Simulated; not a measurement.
# CH₆BFMgSi: what the fields show

Input

```
crystal:
  periodic: [false, false, false]
  atoms:
    - {symbol: C, position_ang: [0.221985, 0.634443, 0.470514]}
    - {symbol: B, position_ang: [-0.150855, 1.463409, 1.644943]}
    - {symbol: F, position_ang: [0.585204, -2.045581, 3.368165]}
    - {symbol: Mg, position_ang: [0.173281, -0.778958, 2.209888]}
    - {symbol: Si, position_ang: [-0.972115, -0.564176, -0.296274]}
    - {symbol: H, position_ang: [0.350715, 2.505025, 1.989763]}
    - {symbol: H, position_ang: [-0.959137, 0.968358, 2.469701]}
    - {symbol: H, position_ang: [1.002447, 1.017528, -0.202888]}
    - {symbol: H, position_ang: [-2.209023, 0.002185, -0.908615]}
    - {symbol: H, position_ang: [-1.463053, -1.395760, 0.900753]}
    - {symbol: H, position_ang: [-0.362946, -1.548413, -1.237110]}
basis:
  gaussian:
    orbitals: def2-TZVPD
hamiltonian:
  xc: pbe0
output: {forces: true, orbitals: {seedname: orbitals}}
```

Launched as:

```sh
dft run input.yaml --threads 2 --pin off --max-ram 4350MiB --events-out events.jsonl --progress --plain --runs-dir runs
```

Geometry: r2SCAN-D4/def2-SVP.

Theory: isolated molecule in a Gaussian basis; Kohn-Sham density functional theory, functional PBE0.

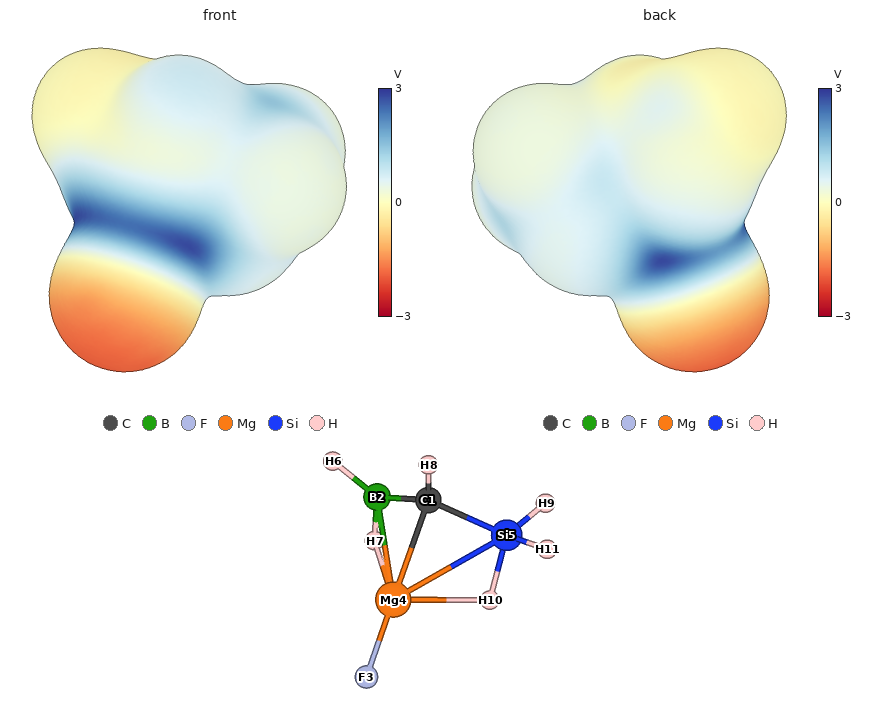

Figure 1. The electrostatic potential painted on the density surface at 0.001 e/bohr³, seen from the front and from behind; red is negative and blue positive. The bare structure is drawn below in the same view.

Where is the surface potential most negative and most positive?

The most negative region (about −1.9 V) lies over F3, the most positive (about +2.7 V) over Mg4.

How polar is the molecule by this calculation?

Its dipole moment is 2.98 D.

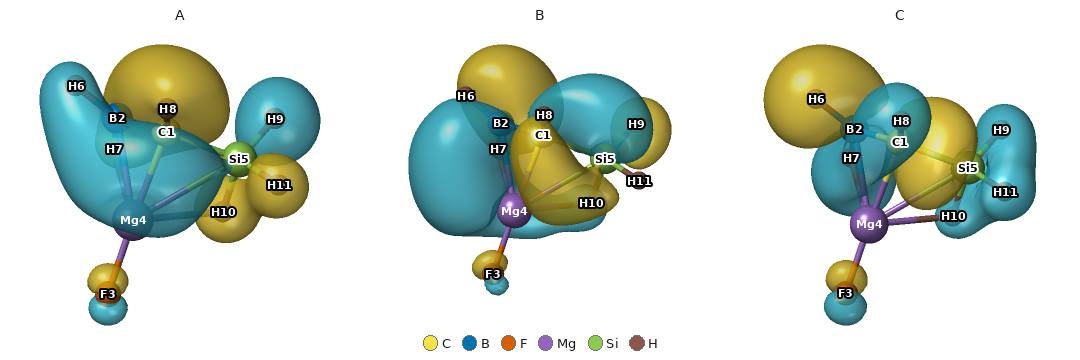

Figure 2. Three frontier orbitals at ±0.06 Å⁻³ᐟ² (yellow and cyan are the two phases), in no order.

Order the three orbitals by energy and name them.

C is the HOMO−1 (−9.22 eV). Its weight (Hirshfeld) is mainly on C1 (about 20 %), B2 (about 20 %), H6 (about 20 %), Si5 (about 15 %) and H7 (about 5 %). A is the HOMO (−7.77 eV). It lies mainly on C1 (about 40 %), B2 (about 20 %), Mg4 (about 10 %) and Si5 (about 10 %). B is the LUMO (−1.62 eV). Its weight (Hirshfeld) is mainly on B2 (about 35 %), Mg4 (about 20 %), C1 (about 15 %) and Si5 (about 15 %).

What is the HOMO–LUMO gap?

6.15 eV between the orbital energies.

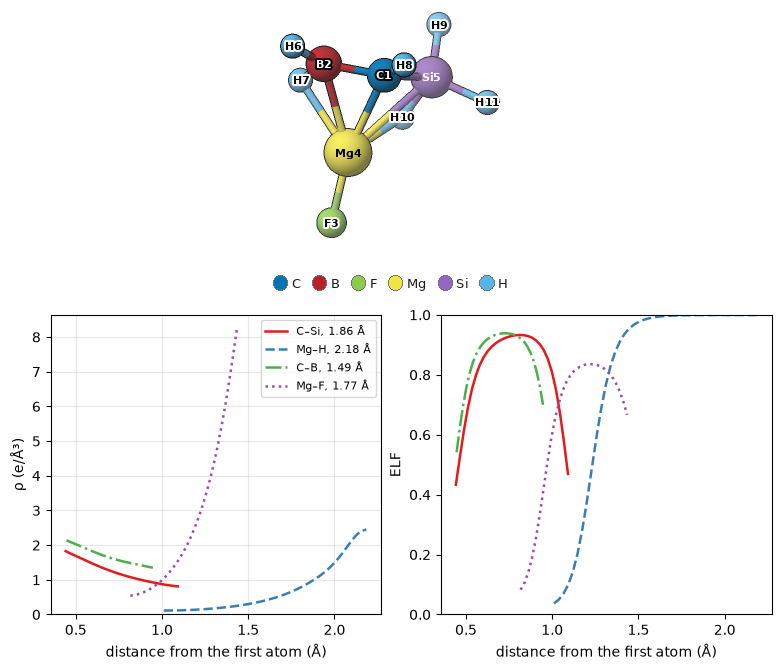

Figure 3. Total electron density and ELF along straight lines between neighbouring atoms. The curves leave out the atomic cores. The structure is drawn too.

Compare the contacts.

C–Si (1.86 Å): ρ is about 0.94 e/Å³ halfway; the ELF peaks at about 0.95 between the atoms (a covalent bond).
Mg4···H10 (2.18 Å): the density falls to about 0.11 e/Å³ on the way; the ELF climbs to about 1 towards the hydrogen.
C–B (1.49 Å): ρ at the midpoint is about 1.6 e/Å³; the ELF peaks at about 0.95 between the atoms; a covalent bond.
Mg–F (1.77 Å): ρ at the midpoint is about 0.62 e/Å³; the ELF peaks at about 0.85 in the valence shell of F, 0.6 Å from its nucleus, and is about 0.20 at the midpoint (a closed-shell, largely ionic contact).

The run behind this (11 atoms in its input) took 10 s of wall time on 2 threads of Arm Neoverse V1. The host was shared, so the time is rough. The program was a development build.
